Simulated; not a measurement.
## As (R-3m, 2 atoms in the cell): modes against uniaxial strain along c

Wanted: the shifts of the zone-centre modes of As (R-3m, 2 atoms in the cell) with strain.

Method: DFT LDA, scalar-relativistic, plane waves, PAW; PAW set soft_1.

The database entry behind the starting cell differs from later determinations by our own check (old inner coordinate), so it need not match the best structure at ambient conditions.

### 1. Starting point

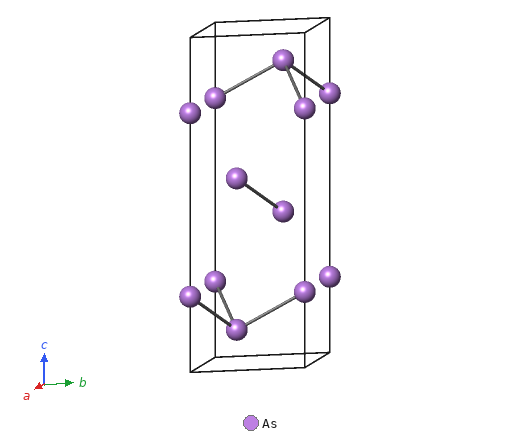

The starting structure, seen slightly off an axis (arsenic purple). This picture shows the conventional cell, with its axes. Bonds to atoms that aren't drawn are left out. Some periodic images of atoms are drawn too.

Coordinates:

```cif
data_structure
_symmetry_space_group_name_H-M 'R-3m:H'
_symmetry_Int_Tables_number 166
_cell_length_a 3.7616
_cell_length_b 3.7616
_cell_length_c 10.5422
_cell_angle_alpha 90.000
_cell_angle_beta 90.000
_cell_angle_gamma 120.000
_cell_volume 129.18
loop_
_atom_site_label
_atom_site_type_symbol
_atom_site_symmetry_multiplicity
_atom_site_Wyckoff_symbol
_atom_site_fract_x
_atom_site_fract_y
_atom_site_fract_z
_atom_site_occupancy
As1 As 6 c 0.00000 0.00000 0.77400 1
```

### 2. Relaxation

Harmonic phonons are second derivatives at a point where the forces vanish, and they are wanted at zero stress, so atoms and cell are relaxed first.

input.yaml

```yaml
crystal:
  lattice:
    - [1.8807968987, 1.0858785957, 3.5140619945]
    - [-1.8807968987, 1.0858785957, 3.5140619945]
    - [0.0, -2.1717571915, 3.5140619945]
  atoms:
    - { symbol: As, position: [0.774, 0.774, 0.774] }
    - { symbol: As, position: [0.226, 0.226, 0.226] }
kpoints:
  mp_grid: { grid: [15, 15, 15] }
hamiltonian:
  xc: lda
  pseudopotentials: { kind: paw, paw: { folder: soft_1 }, xc_functional: pbe }
scf:
  occupations: { method: gaussian, width: 0.1 }
output:
  forces: true
  stress: true
  eigenvalues: true
  write_density: true
  write_potential: true
  elf: true
  volumetric_format: npy
relax:
  adjacent_minimum: "off"
  f_tol: 0.005
  max_steps: 80
  cell: { stress_tol: 0.05 }
```

Started as:

```
> dft run input.yaml --threads 4 --pin off --max-ram 10240MiB --backend cpu --events-out ev --progress --plain --runs-dir out
```

Numbers of over 12 decimals in the logs are rounded to 6 here.

The program printed:

```text
Engine: dft, aarch64-unknown-linux-gnu
Pseudopotentials: kind: paw
Pseudopotential: As, paw, valence charge 15, recommended cutoff 420 eV (normal), soft_1/As.paw
Functional definition: SPW92
  exchange = slater_x
  correlation = pw_c
Crystal: 2 atoms, lattice volume = 43.061 Å³
Basis set: ecut = 420 eV, 845 PW (Γ)
Bands: 19, of which v1, the nominal top of the filled ones, is band 15 counted from 1 (14 counted from 0)
Symmetry: 12 space group operations
Space group: R-3m (ITA 166), of the structure as read, at distance tolerance 3.5e-5 Å
k-points: 344 of 3375
Non-local potential: As, projectors of the file, l = 0: 2, l = 1: 2, l = 2: 3, l = 3: 1
PAW form: soft (Blöchl's): semilocal exchange-correlation on the pseudo side does not see the compensation charge
PAW frozen core: As, regenerated for the run's functional, and the local potential with it (the file was generated under x = pbe(κ = 0.804, μ = 0.219515), c = pbe(β = 0.066725))
PAW one-centre angular grid: As, 590 points (default); XC on 64 Gauss nodes
Initial density: superposition of atomic densities (chi_scale 0.1, normalization cell)
Initial wavefunctions: pseudopotential atomic-orbital guess
Functional: x = slater, c = lda
SCF iter   1: F=—  HF=-9547.369007 eV  |F-HF|=—  |Δ(HF+E_count)|=         —  Δρ=2.39e-2  dr2=1.73e-1  ethr=3.10e-3  ⟨swp⟩=5.2  Hψ=30681  notcnv=0
preconditioner: auto → Kerker (q_TF=auto, 2.569 Å⁻¹)  [metal: Δε(μ)=0.028 eV  Ē_g=10.281 eV  σ=0.100 eV  W_gap=0.16  n_scr=14 (ndim 8)  ℏωp=17.9 eV  f_vac=0.000  D(μ)=0.16/eV (n_scr^D=0)]
SCF iter   2: F=—  HF=-9547.343693 eV  |F-HF|=—  |Δ(HF+E_count)|=   2.53e-2  Δρ=1.50e-2  dr2=7.46e-2  ethr=5.75e-4  ⟨swp⟩=2.0  Hψ=10494  notcnv=0
SCF iter   3: F=—  HF=-9547.326339 eV  |F-HF|=—  |Δ(HF+E_count)|=   1.74e-2  Δρ=2.11e-3  dr2=2.44e-3  ethr=2.49e-4  ⟨swp⟩=3.0  Hψ=9641  notcnv=0
SCF iter   4: F=—  HF=-9547.325940 eV  |F-HF|=—  |Δ(HF+E_count)|=   3.99e-4  Δρ=8.76e-4  dr2=3.90e-4  ethr=8.12e-6  ⟨swp⟩=2.0  Hψ=11796  notcnv=0
SCF iter   5: F=—  HF=-9547.325686 eV  |F-HF|=—  |Δ(HF+E_count)|=   2.54e-4  Δρ=3.82e-4  dr2=6.02e-5  ethr=1.30e-6  ⟨swp⟩=2.0  Hψ=10145  notcnv=0
SCF iter   6: F=—  HF=-9547.325706 eV  |F-HF|=—  |Δ(HF+E_count)|=   1.96e-5  Δρ=8.77e-5  dr2=2.50e-6  ethr=2.01e-7  ⟨swp⟩=2.0  Hψ=11690  notcnv=0
SCF iter   7: F=—  HF=-9547.325704 eV  |F-HF|=—  |Δ(HF+E_count)|=   1.81e-6  Δρ=2.54e-5  dr2=1.31e-7  ethr=8.35e-9  ⟨swp⟩=2.0  Hψ=11700  notcnv=0
SCF iter   8: F=-9547.325704 eV  HF=-9547.325704 eV  |F-HF|=1.08e-9  |Δ(HF+E_count)|=   8.73e-8  Δρ=4.62e-6  dr2=1.03e-8  ethr=3.33e-10  ⟨swp⟩=8.6  Hψ=43757  notcnv=0
SCF 1 converged in 8 iterations: F = -9547.325704 eV  dr2 = 1.03e-8
  greatest PAW one-centre occupation: 0.999 electrons in one spin orbital (limit 2), on the As atom at site 1 (counted from 0), in its partial waves of l = 2
relax step   1: F+E_penalty+E_count = -9547.32570426 eV  Δ(F+E_penalty+E_count) = +0.000e0 eV  max|allowed force component| = 2.539e-1 eV/Å  Δτ_max = 0.0000 Å  P = -1.269 GPa  Ω = 43.061 Å³  (8 SCF iters, dr2 threshold 1.00e-7 eV, accepted)
Crystal: 2 atoms, lattice volume = 39.720 Å³
Basis set: ecut = 420 eV, 773 PW (Γ)
Initial density: handed on by an earlier stage of this run
Initial wavefunctions: those handed on with the density
iter 1 solved again at ethr=1.47e-5 eV; its pass at ethr=3.10e-3 eV (dr2=4.40e-3 eV) is discarded
SCF iter   1: F=—  HF=-9547.334219 eV  |F-HF|=—  |Δ(HF+E_count)|=         —  Δρ=4.97e-3  dr2=4.39e-3  ethr=1.47e-5  ⟨swp⟩=2.0  Hψ=41730  notcnv=0
preconditioner: auto → Kerker (q_TF=auto, 2.604 Å⁻¹)  [metal: Δε(μ)=0.019 eV  Ē_g=10.538 eV  σ=0.100 eV  W_gap=0.10  n_scr=14 (ndim 8)  ℏωp=18.6 eV  f_vac=0.000  D(μ)=0.25/eV (n_scr^D=0)]
SCF iter   2: F=—  HF=-9547.333574 eV  |F-HF|=—  |Δ(HF+E_count)|=   6.45e-4  Δρ=2.75e-3  dr2=1.54e-3  ethr=1.46e-5  ⟨swp⟩=1.0  Hψ=6538  notcnv=0
SCF iter   3: F=—  HF=-9547.333491 eV  |F-HF|=—  |Δ(HF+E_count)|=   8.27e-5  Δρ=5.85e-4  dr2=8.43e-5  ethr=5.14e-6  ⟨swp⟩=2.0  Hψ=11841  notcnv=0
SCF iter   4: F=—  HF=-9547.333494 eV  |F-HF|=—  |Δ(HF+E_count)|=   2.67e-6  Δρ=2.39e-4  dr2=1.57e-5  ethr=2.81e-7  ⟨swp⟩=3.0  Hψ=11779  notcnv=0
SCF iter   5: F=—  HF=-9547.333491 eV  |F-HF|=—  |Δ(HF+E_count)|=   3.11e-6  Δρ=1.00e-4  dr2=3.40e-6  ethr=5.23e-8  ⟨swp⟩=2.1  Hψ=11464  notcnv=0
SCF iter   6: F=—  HF=-9547.333491 eV  |F-HF|=—  |Δ(HF+E_count)|=   2.23e-7  Δρ=3.50e-5  dr2=7.16e-7  ethr=1.13e-8  ⟨swp⟩=2.0  Hψ=10881  notcnv=0
SCF iter   7: F=-9547.333491 eV  HF=-9547.333491 eV  |F-HF|=3.43e-9  |Δ(HF+E_count)|=   1.41e-7  Δρ=9.64e-6  dr2=3.78e-8  ethr=6.67e-10  ⟨swp⟩=9.0  Hψ=50895  notcnv=0
SCF 2 converged in 7 iterations: F = -9547.333491 eV  dr2 = 3.78e-8
relax step   2: F+E_penalty+E_count = -9547.33349056 eV  Δ(F+E_penalty+E_count) = -7.786e-3 eV  max|allowed force component| = 1.813e-1 eV/Å  Δτ_max = 0.0674 Å  P = +1.752 GPa  Ω = 39.720 Å³  energy of the carried Pulay correction = +7.639e-4 eV  (7 SCF iters, dr2 threshold 2.00e-7 eV, accepted)
Crystal: 2 atoms, lattice volume = 40.974 Å³
Basis set: ecut = 420 eV, 809 PW (Γ)
iter 1 solved again at ethr=1.87e-6 eV; its pass at ethr=3.10e-3 eV (dr2=5.61e-4 eV) is discarded
SCF iter   1: F=—  HF=-9547.349682 eV  |F-HF|=—  |Δ(HF+E_count)|=         —  Δρ=1.59e-3  dr2=6.12e-4  ethr=1.87e-6  ⟨swp⟩=2.0  Hψ=43407  notcnv=0
preconditioner: auto → Kerker (q_TF=auto, 2.590 Å⁻¹)  [metal: Δε(μ)=0.066 eV  Ē_g=10.399 eV  σ=0.100 eV  W_gap=0.34  n_scr=14 (ndim 8)  ℏωp=18.3 eV  f_vac=0.002  D(μ)=0.13/eV (n_scr^D=0)]
SCF iter   2: F=—  HF=-9547.349608 eV  |F-HF|=—  |Δ(HF+E_count)|=   7.41e-5  Δρ=9.36e-4  dr2=2.54e-4  ethr=1.87e-6  ⟨swp⟩=1.0  Hψ=6536  notcnv=0
SCF iter   3: F=—  HF=-9547.349591 eV  |F-HF|=—  |Δ(HF+E_count)|=   1.68e-5  Δρ=2.05e-4  dr2=1.38e-5  ethr=8.46e-7  ⟨swp⟩=2.9  Hψ=11469  notcnv=0
SCF iter   4: F=—  HF=-9547.349590 eV  |F-HF|=—  |Δ(HF+E_count)|=   8.07e-7  Δρ=8.93e-5  dr2=3.40e-6  ethr=4.61e-8  ⟨swp⟩=2.2  Hψ=11369  notcnv=0
SCF iter   5: F=—  HF=-9547.349590 eV  |F-HF|=—  |Δ(HF+E_count)|=   5.52e-7  Δρ=3.69e-5  dr2=3.55e-7  ethr=1.13e-8  ⟨swp⟩=2.0  Hψ=10657  notcnv=0
SCF iter   6: F=-9547.349590 eV  HF=-9547.349590 eV  |F-HF|=2.03e-9  |Δ(HF+E_count)|=   1.93e-8  Δρ=8.86e-6  dr2=3.41e-8  ethr=6.67e-10  ⟨swp⟩=10.0  Hψ=52066  notcnv=0
SCF 3 converged in 6 iterations: F = -9547.349590 eV  dr2 = 3.41e-8
relax step   3: F+E_penalty+E_count = -9547.34958960 eV  Δ(F+E_penalty+E_count) = -1.610e-2 eV  max|allowed force component| = 5.792e-2 eV/Å  Δτ_max = 0.0218 Å  P = -0.061 GPa  Ω = 40.974 Å³  energy of the carried Pulay correction = +4.701e-4 eV  (6 SCF iters, dr2 threshold 2.00e-7 eV, accepted)
[...]
relax step   4: F+E_penalty+E_count = -9547.35151354 eV  Δ(F+E_penalty+E_count) = -1.924e-3 eV  max|allowed force component| = 2.247e-2 eV/Å  Δτ_max = 0.0005 Å  P = -0.118 GPa  Ω = 40.874 Å³  energy of the carried Pulay correction = +4.931e-4 eV  (5 SCF iters, dr2 threshold 2.00e-7 eV, accepted)
[...]
relax step   5: F+E_penalty+E_count = -9547.35163870 eV  Δ(F+E_penalty+E_count) = -1.252e-4 eV  max|allowed force component| = 4.011e-3 eV/Å  Δτ_max = 0.0025 Å  P = +0.008 GPa  Ω = 40.757 Å³  energy of the carried Pulay correction = +5.202e-4 eV  (4 SCF iters, dr2 threshold 6.09e-8 eV, accepted)
Initial wavefunctions: pseudopotential atomic-orbital guess (no wavefunctions were taken with the density)
iter 1 solved again at ethr=3.07e-8 eV; its pass at ethr=3.10e-3 eV (dr2=9.22e-6 eV) is discarded
SCF iter   1: F=—  HF=-9547.351222 eV  |F-HF|=—  |Δ(HF+E_count)|=         —  Δρ=6.09e-5  dr2=3.53e-7  ethr=3.07e-8  ⟨swp⟩=2.7  Hψ=47205  notcnv=0
SCF iter   2: F=—  HF=-9547.351222 eV  |F-HF|=—  |Δ(HF+E_count)|=   1.21e-7  Δρ=3.61e-5  dr2=1.62e-7  ethr=1.18e-9  ⟨swp⟩=2.0  Hψ=10009  notcnv=0
SCF iter   3: F=—  HF=-9547.351222 eV  |F-HF|=—  |Δ(HF+E_count)|=   7.90e-9  Δρ=9.51e-6  dr2=1.73e-8  ethr=5.41e-10  ⟨swp⟩=1.0  Hψ=6536  notcnv=0
SCF iter   4: F=—  HF=-9547.351222 eV  |F-HF|=—  |Δ(HF+E_count)|=   1.00e-8  Δρ=2.17e-6  dr2=1.59e-9  ethr=5.77e-11  ⟨swp⟩=2.0  Hψ=10015  notcnv=0
SCF iter   5: F=—  HF=-9547.351222 eV  |F-HF|=—  |Δ(HF+E_count)|=  5.44e-10  Δρ=4.39e-7  dr2=1.38e-10  ethr=5.31e-12  ⟨swp⟩=2.0  Hψ=11698  notcnv=0
SCF iter   6: F=-9547.351222 eV  HF=-9547.351222 eV  |F-HF|=3.64e-12  |Δ(HF+E_count)|=    0.00e0  Δρ=1.41e-7  dr2=1.29e-11  ethr=1.00e-12  ⟨swp⟩=5.3  Hψ=28319  notcnv=0
SCF 6 converged in 6 iterations: F = -9547.351222 eV  dr2 = 1.29e-11
relax step   6: F+E_penalty+E_count = -9547.35122226 eV  Δ(F+E_penalty+E_count) = +4.164e-4 eV  max|allowed force component| = 4.177e-3 eV/Å  Δτ_max = 0.0000 Å  P = +0.003 GPa  Ω = 40.757 Å³  stress off target by 3.14e-3 GPa  SCF on the basis re-selected at this cell (its energy is not comparable with the rows above)  (6 SCF iters)
basis re-selected at this cell: Δ(F+E_penalty+E_count) = +4.164e-4 eV, ΔP = -0.006 GPa vs the last step (what re-selecting the basis moved, of the pressure what is left beyond the Pulay correction that the steps carried, after the strain that the cell walked since its last selection, with what the two solves' SCF thresholds leave and, on support functions, any second-order correction that the steps lacked; it is no measure of the basis error at this ecutwfc). The dense FFT grid was sized anew with the basis: this SCF ran on 27×27×27 points, the steps before it on 30×30×30, so part of this shift can come from that change (see relax.cell in the input reference). [rest of the remark cut]
SCF converged after 6 iterations
Free energy (F): -9547.351222 eV
Harris-Foulkes:  -9547.351222 eV  (|F-HF|=3.64e-12)
Internal energy: -9547.350641 eV  (E = F + TS)
E sigma→0 (E₀):  -9547.350931 eV
Entropy (-TS):   -0.000582 eV (-0.291 meV/atom)
Fermi energy:    10.720416 eV
--- Per-component energies (eV) ---
  E_band       = -471.562505
  E_kinetic    = 195.187272
  E_local      = -3747.545936  (includes V_loc(G=0)·N_el)
  E_nonlocal   = -778.518742
  E_hartree    = 2122.090258
  E_xc         = -140.674282
  E_vxc        = -148.207923  (∫ρ·V_xc dr)
  E_paw        = -3864.492102  (= ΣΔE_a)
  E_vpaw       = -236.657611  (= ΣTr[D̂ρ^β])
  E_aug_tail   = -0.000013  (compensation charges beyond the density's cutoff)
  E_ewald      = -3337.547554
  E_core_change = 4.150458  (= ΣΔE_core)
  E_smearing   = -0.000582  (= −TS)
  E_closure    = 0.000000  (closes the sum)
  Σ components = -9547.351222   (vs F -9547.351222, Δ=0.00e0)
--- Forces (eV/Å), atoms counted from 1 ---
  atom   1  As    -0.00000000     0.00000000    -0.00417705
  atom   2  As     0.00000000    -0.00000000     0.00417705
  max |Σ_I F_I| component: 2.31e-18 eV/Å
--- Stress (GPa, compression-positive) ---
        0.003136       0.000000      -0.000000
        0.000000       0.003136       0.000000
       -0.000000       0.000000       0.001463
  P = ⅓ Tr σ = 0.0026 GPa (0.026 kbar)
--- Band table (eV; the first three rows and the last of 344) ---
  k-point 0: bands = [... 11 lower, 5.1615, 8.3200, 8.6045, 8.6045, 12.8766, 13.8918, 13.8918, 17.2356]
  k-point 1: bands = [... 11 lower, 4.8866, 8.3438, 8.5751, 8.6680, 12.9269, 13.7434, 13.7866, 16.8810]
  k-point 2: bands = [... 11 lower, 4.1877, 8.3106, 8.4970, 8.8918, 12.8986, 13.3921, 13.4681, 16.4144]
  k-point 343: bands = [... 11 lower, 0.2183, 8.0710, 8.7779, 10.3530, 11.0782, 11.2950, 12.9540, 19.0001]
--- Relaxed structure (5 steps of the walk, 5 accepted, 1 SCFs on fresh bases) ---
  F+E_penalty+E_count = -9547.35122226 eV   max|allowed force component| = 4.177e-3 eV/Å   (the final SCF, on the basis selected at the relaxed cell)
  cell:  # Å, volume = 40.7570 Å³
    - [1.879923, 1.085374, 3.329135]
    - [-1.879923, 1.085374, 3.329135]
    - [0, -2.170749, 3.329135]
  atoms:
    - { symbol: As, position: [0.769485, 0.769485, 0.769485] }
    - { symbol: As, position: [0.230515, 0.230515, 0.230515] }
```

Wall time 28 s (4 threads of Arm Neoverse V1, shared host); peak memory 0.53 GiB; 1.8 min of CPU time.

Step by step:

| step | energy less that of the first step (eV) | largest force component (eV/Å) | pressure (GPa) | volume (Å³) |
| --- | --- | --- | --- | --- |
| 1 | 0.0000 | 0.2539 | -1.27 | 43.06 |
| 2 | -0.0078 | 0.1813 | 1.75 | 39.72 |
| 3 | -0.0239 | 0.0579 | -0.06 | 40.97 |
| 4 | -0.0258 | 0.0225 | -0.12 | 40.87 |
| 5 | -0.0259 | 0.0040 | 0.01 | 40.76 |
| 6* | -0.0255 | 0.0042 | 0.00 | 40.76 |

Relaxation steps marked * repeat the geometry before them on a plane-wave basis chosen anew for their cell, so energy and pressure can jump there.

The run keeps the 12 symmetry operations that it works with, so distortions that break them were not tested.

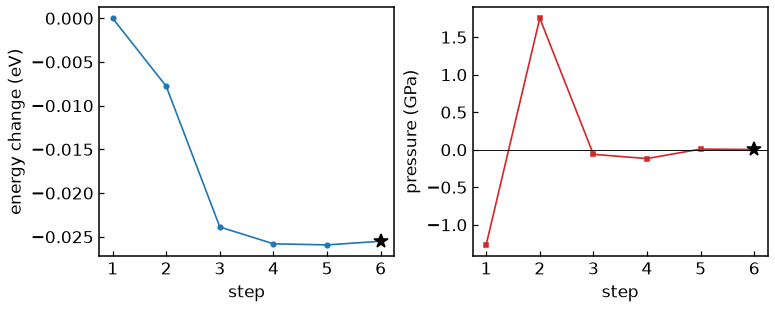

Energy and pressure along the relaxation. Stars mark steps on a basis chosen anew.

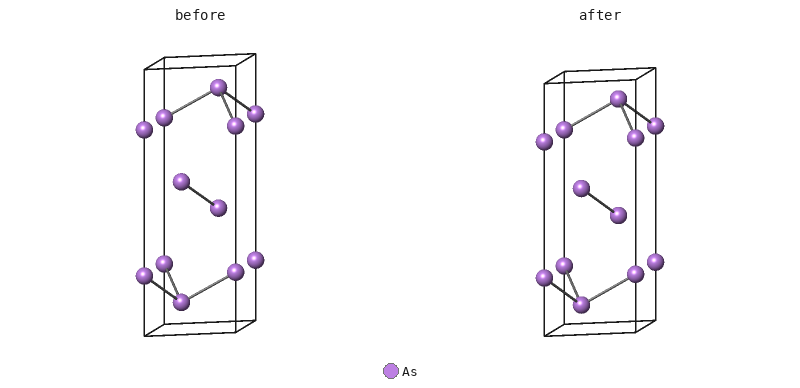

Before and after, at one scale. Bonds to atoms that aren't drawn are left out.

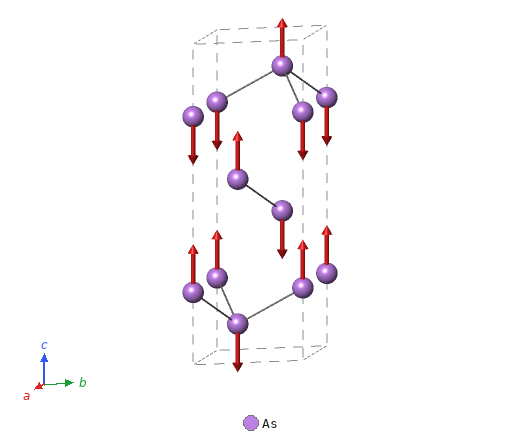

Displacements in the relaxation, exaggerated, measured against the changing cell; the longest in the cell stands for 0.05 Å. Bonds to atoms that aren't drawn are left out. Some periodic images of atoms are drawn too.

| conventional cell, symmetrised | before | after | change |
| --- | --- | --- | --- |
| a (Å) | 3.762 | 3.760 | -0.0 % |
| b (Å) | 3.762 | 3.760 | -0.0 % |
| c (Å) | 10.542 | 9.987 | -5.3 % |
| volume (Å³/atom) | 21.53 | 20.38 | -5.4 % |

The atoms that moved most (Å, as changes of fractional coordinates times the final cell):

```csv
atom,dx,dy,dz,length
As1,0.000,0.000,-0.045,0.045
As2,0.000,0.000,0.045,0.045
```

The relaxed structure:

```xyz
2
Lattice="1.8799 1.0854 3.3291 -1.8799 1.0854 3.3291 0.0000 -2.1707 3.3291" Properties=species:S:1:pos:R:3 pbc="T T T"
As    0.0000    0.0000    7.6852
As    0.0000    0.0000    2.3022
```

Numbers from this step:

```
pressure          : 0.002578 GPa
volume per atom   : 20.38 Å³
gap on the k-mesh : 0 eV
```

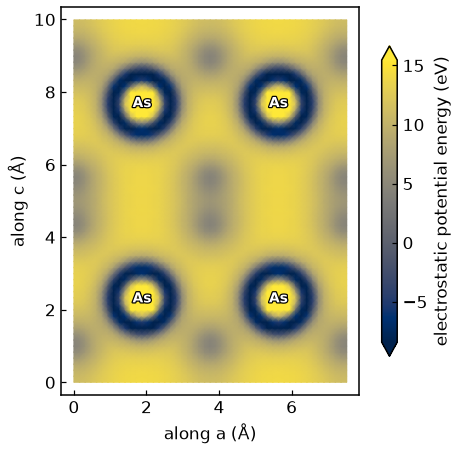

Electrostatic potential energy in the ac plane of the conventional cell at fractional y = 0.000, with atoms of As within 0.2 Å of it. With pseudopotentials it is smooth inside the atoms' cores, unlike the true potential. The map starts off the cell's origin, so that atoms lie inside it.

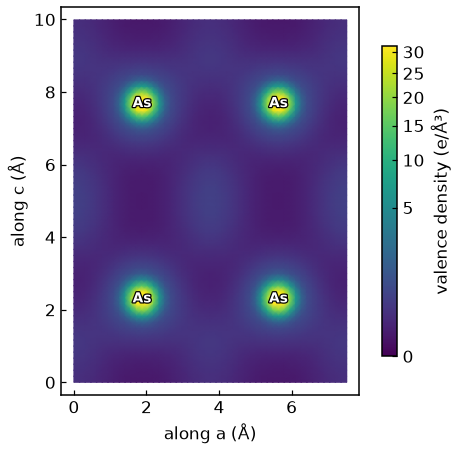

Valence density in the ac plane of the conventional cell at fractional y = 0.000, with atoms of As within 0.2 Å of it. It is the smooth field of the valence electrons, not physical close to the nuclei. The map starts off the cell's origin, so that atoms lie inside it. The colour scale is stretched toward low values.

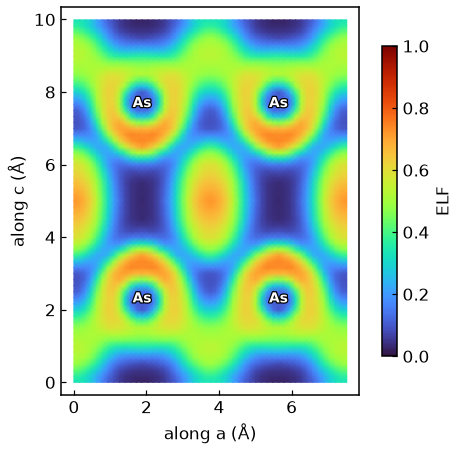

ELF in the ac plane of the conventional cell at fractional y = 0.000, with atoms of As within 0.2 Å of it. It is the smooth field of the valence electrons, not physical close to the nuclei. The map starts off the cell's origin, so that atoms lie inside it.

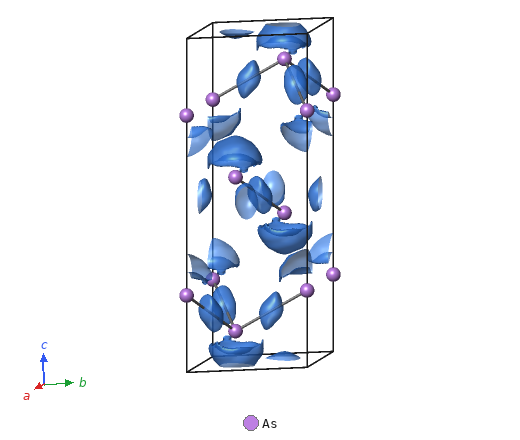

Surface of ELF = 0.66. Bonds to atoms that aren't drawn are left out.

In this step the volume went from 21.53 to 20.38 Å³/atom.

(Part 1 of 3 ends here.)

[Logs are printed without paths, hosts, clocks, repeated set-up lines and the standing remarks that a program may print on its own settings, such as how far it seeks lower states.]

[Hosts, paths, dates, database ids (printed as entryN), source tags and the programs' standing remarks are cut or masked in the printed files.]
